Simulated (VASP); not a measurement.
# SrO: band-structure calculation

The run: band-structure calculation of SrO (R-3m, 2 atoms in the cell). Method and program: DFT, r2SCAN, plane waves, PAW (VASP 6.6.1).

The structure was built on a prototype by a generator. The geometry comes from this level: r2SCAN (a point of a series of strains). It belongs to a series of runs on one base structure; here: epitaxial_111 strain +4.0%.

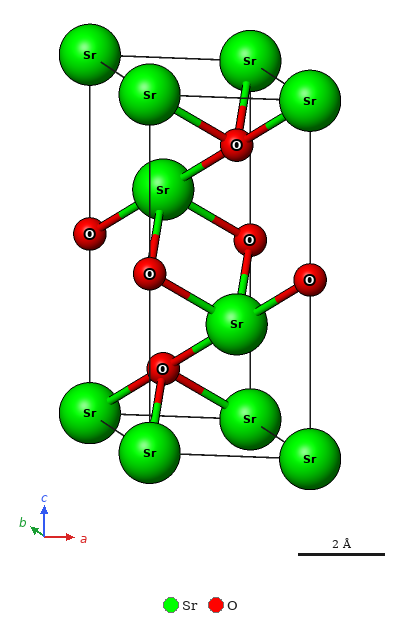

Figure 1. The structure (ball-and-stick view of the cell 3 times as large as that of the calculation, set on its symmetry axes, seen slightly off an axis). An atom can appear more than once, as a periodic image. Near neighbours in the periodic cell (some may lie outside the picture): Sr has 6 O at 2.63 Å; O has 6 Sr at 2.63 Å.

### Key numbers

```json
{"quantity": "outcome", "value": "converged"}
{"quantity": "space group (tolerance 0.01 Å)", "value": "R-3m (166)"}
{"quantity": "electrons treated", "value": "16"}
{"quantity": "free energy", "value": "−27.0031 eV"}
{"quantity": "Fermi energy", "value": "1.303 eV"}
{"quantity": "band gap", "value": "3.65 eV"}
{"quantity": "pressure", "value": "−3.96 GPa"}
{"quantity": "largest force (length of the vector)", "value": "under 0.001 eV/Å"}
{"quantity": "hardware", "value": "1 CPU thread, shared host"}
{"quantity": "wall time", "value": "1.7 min"}
{"quantity": "peak memory", "value": "0.21 GiB"}
```

### INCAR
```
ENCUT = 520.000000
SIGMA = 0.010000
EDIFF = 1.00e-07
ALGO = Normal
METAGGA = R2SCAN
PREC = Accurate
IBRION = -1
ISIF = 2
ISMEAR = 0
NBANDS = 15
NELM = 120
NSW = 0
LASPH = .TRUE.
LCHARG = .TRUE.
LELF = .TRUE.
LWAVE = .FALSE.
LREAL = .FALSE.
```

### KPOINTS
```
KPOINTS created by Atomic Simulation Environment
0
Gamma
8 8 8
0 0 0
```

### KPOINTS_OPT
```
special points
7
Reciprocal
0.0000000000 0.0000000000 0.0000000000 1
0.5000000000 0.0000000000 0.5000000000 1
0.6250000000 0.2500000000 0.6250000000 1
0.3750000000 0.3750000000 0.7500000000 1
0.5000000000 0.5000000000 0.5000000000 1
0.5000000000 0.2500000000 0.7500000000 1
0.0000000000 0.5000000000 0.5000000000 1
```

### POSCAR
```
Sr O
 1.0000000000000000
    -0.1162875676000000    2.5668004512999998    2.5668004512999998
     2.5668004512999998   -0.1162875676000000    2.5668004512999998
     2.5668004512999998    2.5668004512999998   -0.1162875676000000
 Sr  O
   1   1
Cartesian
  0.0000000000000000  0.0000000000000000  0.0000000000000000
  2.5086566674999990  2.5086566674999990  2.5086566674999995
```

Command:
```bash
mpirun -np 1 vasp_std
```

### OSZICAR
```
N       E                     dE             d eps       ncg     rms          rms(c)
DAV:   1     0.505893809274E+02    0.50589E+02   -0.85762E+03  1950   0.106E+03
DAV:   2    -0.311817956685E+02   -0.81771E+02   -0.74855E+02  2732   0.225E+02
DAV:   3    -0.345820241473E+02   -0.34002E+01   -0.33796E+01  2566   0.414E+01
DAV:   4    -0.346456619020E+02   -0.63638E-01   -0.63629E-01  2336   0.563E+00
DAV:   5    -0.346472922503E+02   -0.16303E-02   -0.16303E-02  2439   0.694E-01    0.142E+01
DAV:   6    -0.268528613690E+02    0.77944E+01   -0.46299E+00  2783   0.165E+01    0.135E+01
DAV:   7    -0.269841742198E+02   -0.13131E+00   -0.16687E-01  1978   0.365E+00    0.769E+00
DAV:   8    -0.270047701995E+02   -0.20596E-01   -0.94965E-02  2013   0.321E+00    0.724E-01
DAV:   9    -0.270030584522E+02    0.17117E-02   -0.15944E-02  2559   0.119E+00    0.240E-01
DAV:  10    -0.270029747538E+02    0.83698E-04   -0.18991E-03  2125   0.438E-01    0.120E-01
DAV:  11    -0.270031406024E+02   -0.16585E-03   -0.43851E-04  1964   0.193E-01    0.602E-02
DAV:  12    -0.270031454527E+02   -0.48503E-05   -0.32176E-05  2545   0.435E-02    0.218E-02
DAV:  13    -0.270031406375E+02    0.48152E-05   -0.78734E-06  2398   0.263E-02    0.112E-02
DAV:  14    -0.270031402765E+02    0.36097E-06   -0.14848E-06  2447   0.105E-02    0.240E-03
DAV:  15    -0.270031402015E+02    0.75040E-07   -0.11186E-07  1763   0.263E-03
   1 F= -.27003140E+02 E0= -.27003140E+02  d E =-.138913E-65
       N       E                     dE             ncg
DAV:   1     0.374258826069E+03   -0.45108E+04      210
DAV:   2    -0.142068607450E+03   -0.51633E+03      287
DAV:   3    -0.161763869015E+03   -0.19695E+02      281
DAV:   4    -0.162260732127E+03   -0.49686E+00      261
DAV:   5    -0.162268573139E+03   -0.78410E-02      267
DAV:   6    -0.162268818870E+03   -0.24573E-03      260
DAV:   7    -0.162268827524E+03   -0.86542E-05      236
DAV:   8    -0.162268827824E+03   -0.30042E-06      228
DAV:   9    -0.162268827835E+03   -0.10835E-07      197
```

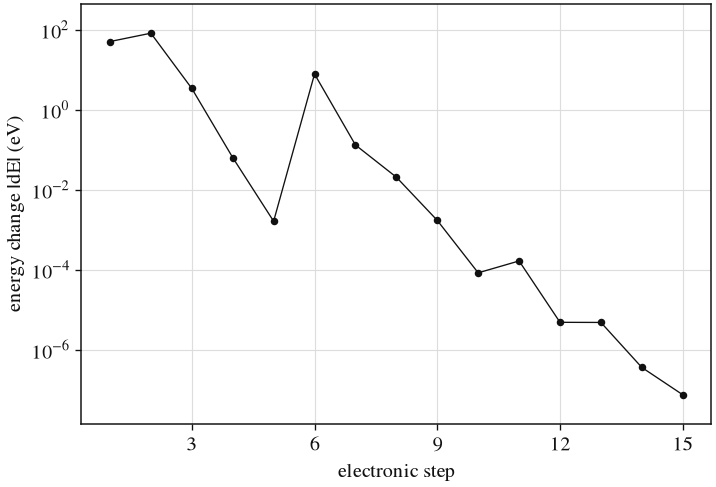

Figure 2. Convergence of the self-consistent field: energy change |dE| against the electronic step. It takes 15 electronic steps. The density is held fixed in the first few steps, and dE rises again when its update begins.

### Parts of OUTCAR
```
k-points           NKPTS =     65   k-points in BZ     NKDIM =     65   number of bands    NBANDS=     15

   NELECT =      16.0000    total number of electrons

   dimension x,y,z NGX =    28 NGY =   28 NGZ =   28
   dimension x,y,z NGXF=    56 NGYF=   56 NGZF=   56

  energy-cutoff  :      520.00
  volume of cell :       36.12
      direct lattice vectors                 reciprocal lattice vectors
    -0.116287568  2.566800451  2.566800451    -0.182033302  0.190671579  0.190671579
     2.566800451 -0.116287568  2.566800451     0.190671579 -0.182033302  0.190671579
     2.566800451  2.566800451 -0.116287568     0.190671579  0.190671579 -0.182033302

 k-points in reciprocal lattice and weights: KPOINTS created by Atomic Simulation Env
   0.00000000  0.00000000  0.00000000       0.002
   0.12500000  0.00000000  0.00000000       0.012
   0.25000000  0.00000000  0.00000000       0.012
   0.37500000  0.00000000 -0.00000000       0.012
   0.50000000  0.00000000  0.00000000       0.006
   0.12500000  0.12500000  0.00000000       0.012
   0.25000000  0.12500000  0.00000000       0.023
   0.37500000  0.12500000 -0.00000000       0.023
   0.50000000  0.12500000 -0.00000000       0.023
  -0.37500000  0.12500000 -0.00000000       0.023
  -0.25000000  0.12500000 -0.00000000       0.023
  -0.12500000  0.12500000  0.00000000       0.012
   0.25000000  0.25000000  0.00000000       0.012
   0.37500000  0.25000000 -0.00000000       0.023
   0.50000000  0.25000000  0.00000000       0.023
  -0.37500000  0.25000000  0.00000000       0.023
  -0.25000000  0.25000000  0.00000000       0.012
   0.37500000  0.37500000 -0.00000000       0.012
   0.50000000  0.37500000  0.00000000       0.023
  -0.37500000  0.37500000  0.00000000       0.012
   0.50000000  0.50000000  0.00000000       0.006
   0.12500000  0.12500000  0.12500000       0.004
   0.25000000  0.12500000  0.12500000       0.012
   0.37500000  0.12500000  0.12500000       0.012
   0.50000000  0.12500000  0.12500000       0.012
  -0.37500000  0.12500000  0.12500000       0.012
  -0.25000000  0.12500000  0.12500000       0.012
  -0.12500000  0.12500000  0.12500000       0.012
   0.25000000  0.25000000  0.12500000       0.012
   0.37500000  0.25000000  0.12500000       0.023
   0.50000000  0.25000000  0.12500000       0.023
  -0.37500000  0.25000000  0.12500000       0.023
  -0.25000000  0.25000000  0.12500000       0.023
  -0.12500000  0.25000000  0.12500000       0.023
   0.37500000  0.37500000  0.12500000       0.012
   0.50000000  0.37500000  0.12500000       0.023
  -0.37500000  0.37500000  0.12500000       0.023
  -0.25000000  0.37500000  0.12500000       0.023
  -0.12500000  0.37500000  0.12500000       0.023
   0.50000000  0.50000000  0.12500000       0.012
  -0.37500000  0.50000000  0.12500000       0.023
  -0.25000000  0.50000000  0.12500000       0.023
  -0.12500000  0.50000000  0.12500000       0.012
  -0.37500000 -0.37500000  0.12500000       0.012
  -0.25000000 -0.37500000  0.12500000       0.023
  -0.25000000 -0.25000000  0.12500000       0.012
   0.25000000  0.25000000  0.25000000       0.004
   0.37500000  0.25000000  0.25000000       0.012
   0.50000000  0.25000000  0.25000000       0.012
  -0.37500000  0.25000000  0.25000000       0.012
  -0.25000000  0.25000000  0.25000000       0.012
   0.37500000  0.37500000  0.25000000       0.012
   0.50000000  0.37500000  0.25000000       0.023
  -0.37500000  0.37500000  0.25000000       0.023
  -0.25000000  0.37500000  0.25000000       0.023
   0.50000000  0.50000000  0.25000000       0.012
  -0.37500000  0.50000000  0.25000000       0.023
  -0.25000000  0.50000000  0.25000000       0.012
  -0.37500000 -0.37500000  0.25000000       0.012
   0.37500000  0.37500000  0.37500000       0.004
   0.50000000  0.37500000  0.37500000       0.012
  -0.37500000  0.37500000  0.37500000       0.012
   0.50000000  0.50000000  0.37500000       0.012
  -0.37500000  0.50000000  0.37500000       0.012
   0.50000000  0.50000000  0.50000000       0.002

 E-fermi :   1.3027

 k-point     1 :       0.0000    0.0000    0.0000
  band No.  band energies     occupation
      1     -32.6595      2.00000
      2     -14.8688      2.00000
      3     -13.7347      2.00000
      4     -13.7347      2.00000
      5     -13.7305      2.00000
      6       1.0478      2.00000
      7       1.0478      2.00000
      8       1.1843      2.00000
      9       5.2671      0.00000
     10       7.3972      0.00000
     11       7.3972      0.00000
     12       8.3002      0.00000
     13       9.9328      0.00000
     14       9.9328      0.00000
     15      14.0952      0.00000

 k-point     2 :       0.1250    0.0000    0.0000
  band No.  band energies     occupation
      1     -32.6450      2.00000
      2     -15.1633      2.00000
      3     -13.7441      2.00000
      4     -13.7392      2.00000
      5     -13.4746      2.00000
      6       0.6541      2.00000
      7       0.8709      2.00000
      8       1.0195      2.00000
      9       5.9064      0.00000
     10       7.3813      0.00000
     11       7.6641      0.00000
     12       8.5100      0.00000
     13      10.2908      0.00000
     14      10.2979      0.00000
     15      14.9700      0.00000

 k-point     3 :       0.2500    0.0000    0.0000
  band No.  band energies     occupation
      1     -32.6100      2.00000
      2     -15.6481      2.00000
      3     -13.7755      2.00000
      4     -13.7497      2.00000
      5     -13.0735      2.00000
      6      -0.1019      2.00000
      7       0.4836      2.00000
      8       0.6858      2.00000
      9       7.1986      0.00000
     10       7.5614      0.00000
     11       8.3791      0.00000
     12       9.2425      0.00000
     13      11.2147      0.00000
     14      11.2190      0.00000
     15      16.6783      0.00000

 k-point     4 :       0.3750    0.0000   -0.0000
  band No.  band energies     occupation
      1     -32.5745      2.00000
      2     -16.0155      2.00000
      3     -13.8063      2.00000
      4     -13.7600      2.00000
      5     -12.7895      2.00000
      6      -0.7035      2.00000
      7       0.1395      2.00000
      8       0.3905      2.00000
      9       7.6028      0.00000
     10       8.9198      0.00000
     11       9.2410      0.00000
     12      10.1612      0.00000
     13      12.3502      0.00000
     14      12.3893      0.00000
     15      16.4254      0.00000

 k-point     5 :       0.5000    0.0000    0.0000
  band No.  band energies     occupation
      1     -32.5597      2.00000
      2     -16.1498      2.00000
      3     -13.8188      2.00000
      4     -13.7642      2.00000
      5     -12.6897      2.00000
      6      -0.9258      2.00000
      7       0.0070      2.00000
      8       0.2767      2.00000
      9       7.7819      0.00000
     10       9.6438      0.00000
     11       9.6604      0.00000
     12      10.5862      0.00000
     13      13.0641      0.00000
     14      13.1277      0.00000
     15      15.8142      0.00000

 [... the levels of 59 k-points are left out ...]

 k-point    65 :       0.5000    0.5000    0.5000
  band No.  band energies     occupation
      1     -32.5279      2.00000
      2     -16.0986      2.00000
      3     -13.8358      2.00000
      4     -13.8358      2.00000
      5     -12.8735      2.00000
      6      -0.9167      2.00000
      7      -0.1083      2.00000
      8      -0.1083      2.00000
      9       8.0347      0.00000
     10       9.7719      0.00000
     11      10.4880      0.00000
     12      10.4880      0.00000
     13      13.1932      0.00000
     14      13.1932      0.00000
     15      16.5399      0.00000

  Total       -0.8938654     -0.8938654     -0.8938654      0.4935882      0.4935882      0.4935882
  in kB      -39.6498597    -39.6498597    -39.6498597     21.8944621     21.8944621     21.8944621
  external PRESSURE =     -39.6498597 kB  Pullay stress =       0.0000000 kB

 POSITION                                       TOTAL-FORCE (eV/Angst)
 -----------------------------------------------------------------------------------
      0.00000      0.00000      0.00000         0.000000      0.000000     -0.000000
      2.50866      2.50866      2.50866        -0.000000     -0.000000      0.000000
 -----------------------------------------------------------------------------------
    total drift:                                0.000000      0.000000      0.000000

  FREE ENERGIE OF THE ION-ELECTRON SYSTEM (eV)
  ---------------------------------------------------
  free  energy   TOTEN  =       -27.0031402015 eV

  energy  without entropy=      -27.0031402015  energy(sigma->0) =      -27.00314020
```

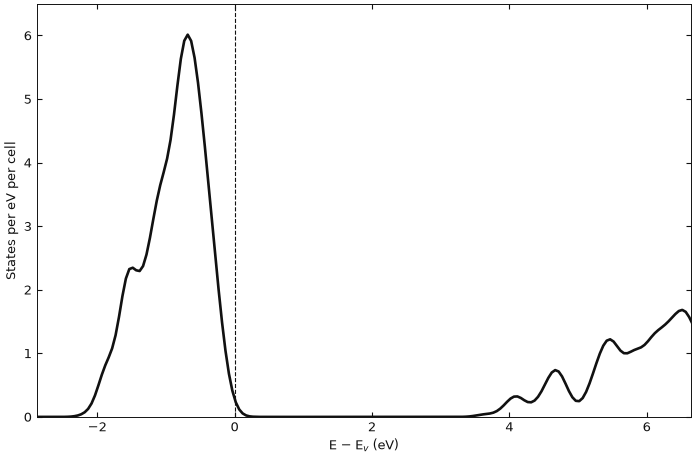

Figure 3. Density of states (the curve is built from the levels of the k mesh with Gaussians 0.3 eV wide, which also blur the band edges), with energies from the valence-band top. There is a gap of 3.65 eV on the k-point mesh. Small ripples come from the finite k-point mesh.

Hardware used: one MPI rank of Intel Xeon Platinum 8488C. The machine was shared with other jobs.
